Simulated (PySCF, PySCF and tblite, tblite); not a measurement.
# 3-aminobenzaldehyde (C7H7NO): a path driven as rotation about a bond, and NMR exchange

Aim: the barrier and rate of rotation about a bond in 3-aminobenzaldehyde (C7H7NO) (`Nc1cccc(C=O)c1`), and what it does to NMR lines.

Computed with tblite 0.8.0 (tight binding) and PySCF 2.14.0 (DFT, with response routines of our own); each step states its level. Atoms count from 0 throughout.

## 1. The starting structure

16 atoms, charge 0, multiplicity 1; geometry from: force field or distance geometry start.

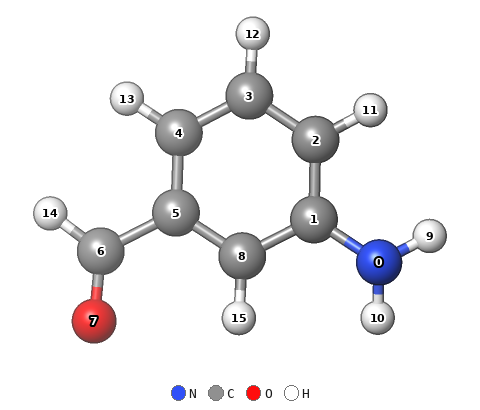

The starting geometry (nitrogen blue, carbon grey, oxygen red, hydrogen white), atoms numbered.

## 2. GFN2-xTB relaxation, start minimum

What the job is given:

```
{"job": {"xc": "GFN2-xTB", "basis": "xTB", "kind": "relax"}, "charge": 0, "multiplicity": 1}
N     -2.324000    -1.054600    -0.637400
C     -1.215800    -0.324000    -0.226900
C     -1.278700     1.055300    -0.055300
C     -0.150100     1.820400     0.232700
C      1.090800     1.186800     0.353800
C      1.179200    -0.188700     0.129500
C      2.504400    -0.841900     0.210600
O      2.651400    -2.046900     0.064600
C      0.048300    -0.943400    -0.167600
H     -3.223100    -0.652600    -0.341200
H     -2.280400    -2.049700    -0.446500
H     -2.246500     1.564100    -0.167800
H     -0.239100     2.889500     0.388200
H      1.976300     1.781800     0.573500
H      3.362600    -0.182300     0.429600
H      0.137000    -2.004800    -0.351300
```

Run with:

```console
> OMP_NUM_THREADS=1 python ens_run.py task.json out
```

The driver reads the study from task.json and runs its stages one after another.

Log:

```text
step      E/eV     max force
  0    -694.08781    1.505
  1    -694.12363    1.504
  2    -694.14933    0.426
  3    -694.15941    0.271
  4    -694.16669    0.183
  5    -694.16913    0.099
  6    -694.17070    0.098
  7    -694.17223    0.095
  8    -694.17287    0.062
  9    -694.17313    0.036
 10    -694.17332    0.046
 11    -694.17353    0.053
 12    -694.17373    0.036
 13    -694.17389    0.033
 14    -694.17401    0.022
 15    -694.17412    0.032
 16    -694.17424    0.034
 17    -694.17434    0.036
 18    -694.17446    0.034
 19    -694.17459    0.035
 20    -694.17473    0.032
 21    -694.17484    0.029
 22    -694.17491    0.026
 23    -694.17497    0.021
 24    -694.17504    0.027
 25    -694.17510    0.021
 26    -694.17513    0.010
 27    -694.17514    0.008
 28    -694.17515    0.008
 29    -694.17516    0.008
 30    -694.17516    0.006
 31    -694.17517    0.005
 32    -694.17517    0.004
 33    -694.17517    0.004
 34    -694.17518    0.003
 35    -694.17518    0.003
 36    -694.17518    0.003
 37    -694.17518    0.003
 38    -694.17518    0.003
```

The energy fell by 0.087 eV, and the atoms moved 0.04 Å (root mean square).

## 3. Relaxed scan, rotation

What the job is given:

```
{"job": {"xc": "GFN2-xTB", "basis": "xTB", "coordinate": [["t", [2, 1, 0, 9], 0.25], ["t", [2, 1, 0, 10], 0.25], ["t", [8, 1, 0, 9], 0.25], ["t", [8, 1, 0, 10], 0.25]], "kind": "drive"}, "charge": 0, "multiplicity": 1}
N     -2.319030    -1.043934    -0.590936
C     -1.203773    -0.319613    -0.246562
C     -1.283296     1.062343    -0.043990
C     -0.149812     1.803266     0.234073
C      1.086997     1.191456     0.319825
C      1.184197    -0.186423     0.122077
C      2.482460    -0.859798     0.213668
O      2.672334    -2.042180     0.072884
C      0.043731    -0.932594    -0.158398
H     -3.216310    -0.635789    -0.389812
H     -2.264714    -2.043369    -0.488653
H     -2.246180     1.548688    -0.108914
H     -0.236742     2.868857     0.387296
H      1.973002     1.768013     0.539152
H      3.324647    -0.172406     0.434971
H      0.144889    -1.997573    -0.308092
```

Log:

```text
point  coordinate     E/eV
  0     13.800     -694.14786
  1     28.500     -694.07568
  2     43.400     -693.97722
  3     58.500     -693.87669
  4     73.800     -693.80046
  5     89.200     -693.76882
  6    104.700     -693.79526
  7    120.000     -693.86693
  8    135.200     -693.96695
  9    150.100     -694.06724
 10    164.800     -694.14221
 11    179.300     -694.17419
```

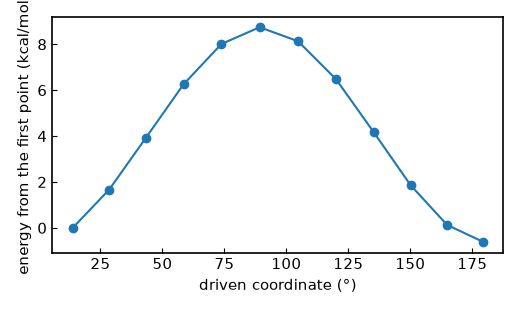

Energy along the scan.

## 4. Nudged elastic band, leg 1

The job, as its differences from that of step 3:

```diff
@@ -1,2 +1,2 @@
-{"job": {"xc": "GFN2-xTB", "basis": "xTB", "coordinate": [["t", [2, 1, 0, 9], 0.25], ["t", [2, 1, 0, 10], 0.25], ["t", [8, 1, 0, 9], 0.25], ["t", [8, 1, 0, 10], 0.25]], "kind": "drive"}, "charge": 0, "multiplicity": 1}
+{"job": {"xc": "GFN2-xTB", "basis": "xTB", "kind": "neb"}, "charge": 0, "multiplicity": 1}
 N     -2.319030    -1.043934    -0.590936
```

Log:

```text
image   E - E0 / eV
  0       0.0000
  1       0.1172
  2       0.3143
  3       0.4068
  4       0.2893
  5       0.0965
  6      -0.0000
```

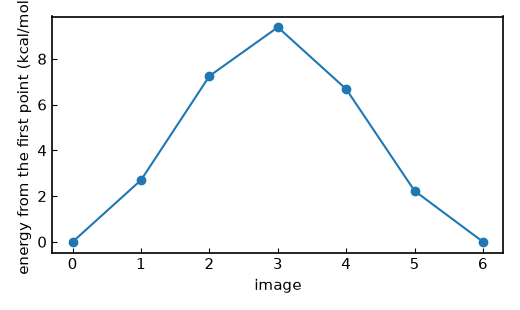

Energy along the band.

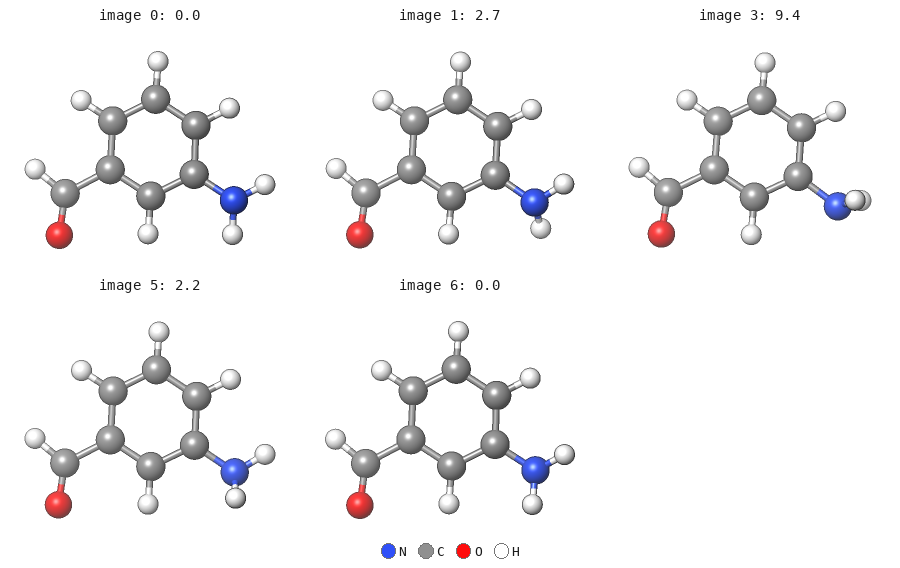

Images along the band, with energies in kcal/mol.

## 5. Saddle search, leg 1

What the job is given:

```
{"job": {"xc": "GFN2-xTB", "basis": "xTB", "kind": "saddle"}, "charge": 0, "multiplicity": 1}
N     -2.281951    -1.241244    -0.487862
C     -1.167965    -0.393558    -0.212459
C     -1.297736     0.967696     0.061579
C     -0.180961     1.744257     0.324609
C      1.076190     1.171250     0.339912
C      1.220275    -0.189965     0.075994
C      2.543265    -0.822148     0.138882
O      2.769941    -1.991325    -0.039977
C      0.095967    -0.960152    -0.216591
H     -2.762371    -0.947977    -1.332816
H     -2.956397    -1.203012     0.269926
H     -2.281163     1.419940     0.066746
H     -0.299028     2.800961     0.513851
H      1.950497     1.769731     0.550482
H      3.361993    -0.115212     0.385197
H      0.209442    -2.009241    -0.437473
```

Log:

```text
step      E/eV     max force
  0    -693.76837   0.0529
  1    -693.77044   0.0335
  2    -693.77048   0.0036
lowest wavenumbers (cm-1): -352.5 97.1 176.4 181.5 218.7 364.3
```

Point group Cs; 1 imaginary mode, 352i cm⁻¹, carried by H10, H9. Steps downhill from it reached both ends.

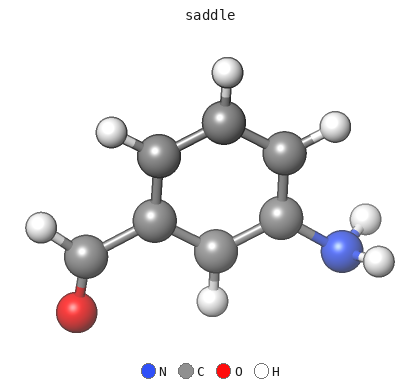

The saddle point.

## 6. Saddle search, other pyramid

What the job is given:

```
{"job": {"xc": "GFN2-xTB", "basis": "xTB", "kind": "saddle"}, "charge": 0, "multiplicity": 1}
N     -2.283567    -1.236770    -0.502616
C     -1.167324    -0.397285    -0.210429
C     -1.296314     0.967652     0.045265
C     -0.182677     1.742315     0.324363
C      1.073323     1.167398     0.352118
C      1.217817    -0.195922     0.098381
C      2.546594    -0.819412     0.124774
O      2.778666    -1.983238    -0.078453
C      0.093251    -0.971063    -0.181850
H     -2.353919    -1.986955     0.178359
H     -2.175761    -1.669041    -1.415306
H     -2.277407     1.423919     0.024952
H     -0.300058     2.798012     0.520327
H      1.944454     1.768267     0.569454
H      3.365310    -0.107414     0.357095
H      0.209309    -2.025479    -0.377534
```

Log:

```text
step      E/eV     max force
  0    -693.76096   0.5978
  1    -693.79981   0.0658
  2    -693.79991   0.0022
lowest wavenumbers (cm-1): -344.6 99.7 176.2 181.6 219.9 366.3
```

Point group Cs; 1 imaginary mode, 345i cm⁻¹, carried by H9, H10. Steps downhill from it reached both ends.

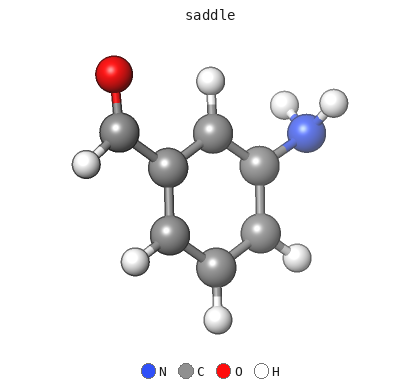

The saddle point.

## 7. Shieldings, start: PBE0/pcSseg-1

What the job is given:

```
{"job": {"kind": "nmr", "xc": "PBE0", "basis": "pcSseg-1", "pop": false}, "charge": 0, "multiplicity": 1}
N     -2.319030    -1.043934    -0.590936
C     -1.203773    -0.319613    -0.246562
C     -1.283296     1.062343    -0.043990
C     -0.149812     1.803266     0.234073
C      1.086997     1.191456     0.319825
C      1.184197    -0.186423     0.122077
C      2.482460    -0.859798     0.213668
O      2.672334    -2.042180     0.072884
C      0.043731    -0.932594    -0.158398
H     -3.216310    -0.635789    -0.389812
H     -2.264714    -2.043369    -0.488653
H     -2.246180     1.548688    -0.108914
H     -0.236742     2.868857     0.387296
H      1.973002     1.768013     0.539152
H      3.324647    -0.172406     0.434971
H      0.144889    -1.997573    -0.308092
```

Log:

```text
coarse grid: 14096 points
cycle   1  E = -400.2296548614  dE =  1.757e+00  |g| = 7.942e-01  |ddm| = 4.063e+00
cycle   2  E = -399.8710118473  dE =  3.586e-01  |g| = 1.574e+00  |ddm| = 3.276e+00
cycle   3  E = -400.3536470998  dE = -4.826e-01  |g| = 1.915e-01  |ddm| = 2.559e+00
cycle   4  E = -400.3616117870  dE = -7.965e-03  |g| = 6.949e-02  |ddm| = 2.871e-01
cycle   5  E = -400.3625797027  dE = -9.679e-04  |g| = 2.889e-02  |ddm| = 9.718e-02
cycle   6  E = -400.3627838211  dE = -2.041e-04  |g| = 7.250e-03  |ddm| = 3.279e-02
cycle   7  E = -400.3627974172  dE = -1.360e-05  |g| = 2.057e-03  |ddm| = 9.484e-03
cycle   8  E = -400.3627983724  dE = -9.551e-07  |g| = 5.290e-04  |ddm| = 3.404e-03
final grid: 138264 points
cycle   9  E = -400.4233407180  dE = -2.585e-05  |g| = 1.207e-02  |ddm| = 4.747e-02
cycle  10  E = -400.4232756797  dE =  6.504e-05  |g| = 2.205e-02  |ddm| = 3.538e-02
cycle  11  E = -400.4233699073  dE = -9.423e-05  |g| = 2.969e-03  |ddm| = 2.575e-02
cycle  12  E = -400.4233716662  dE = -1.759e-06  |g| = 3.608e-04  |ddm| = 3.109e-03
cycle  13  E = -400.4233716889  dE = -2.273e-08  |g| = 2.108e-04  |ddm| = 6.099e-04
cycle  14  E = -400.4233717006  dE = -1.174e-08  |g| = 4.999e-05  |ddm| = 2.632e-04
cycle  15  E = -400.4233717012  dE = -5.833e-10  |g| = 1.369e-05  |ddm| = 5.614e-05
converged SCF energy = -400.4233717012

GIAO shielding tensors (ppm)
atom      isotropic    diamagn.    paramagn.     s11        s22        s33       span
  0 N      190.624     316.772    -126.149    156.246    162.218    253.407     97.162
  1 C       34.533     254.494    -219.961    -54.598      5.387    152.809    207.407
  2 C       64.162     253.773    -189.611    -24.859     55.118    162.228    187.087
  3 C       51.706     253.466    -201.760    -58.455     37.613    175.959    234.414
  4 C       59.001     251.867    -192.866    -35.572     36.439    176.135    211.707
  5 C       44.721     262.222    -217.502    -45.597     15.009    164.749    210.346
  6 C       -9.546     240.944    -250.491    -95.941    -15.683     82.985    178.926
  7 O     -323.233     400.169    -723.402   -942.465   -406.634    379.400   1321.865
  8 C       71.430     252.698    -181.268    -11.213     51.768    173.734    184.947
  9 H       28.130      30.989      -2.860     21.204     26.994     36.192     14.988
 10 H       27.982      31.914      -3.933     20.877     27.008     36.060     15.184
 11 H       24.790      31.709      -6.918     21.225     24.464     28.682      7.457
 12 H       24.105      30.072      -5.967     21.021     24.532     26.762      5.741
 13 H       24.595      32.367      -7.772     22.310     25.044     26.432      4.123
 14 H       21.626      26.987      -5.361     19.060     21.726     24.092      5.032
 15 H       24.155      33.965      -9.810     19.633     24.278     28.555      8.923
```

Run time: 37 s. Hardware: 1 thread of Arm Neoverse N1, shared host; peak memory 0.9 GiB.

Key values: HOMO -6.30 eV, LUMO -1.70 eV; dipole 3.93 D.

(Part 1 of 2 ends here.)
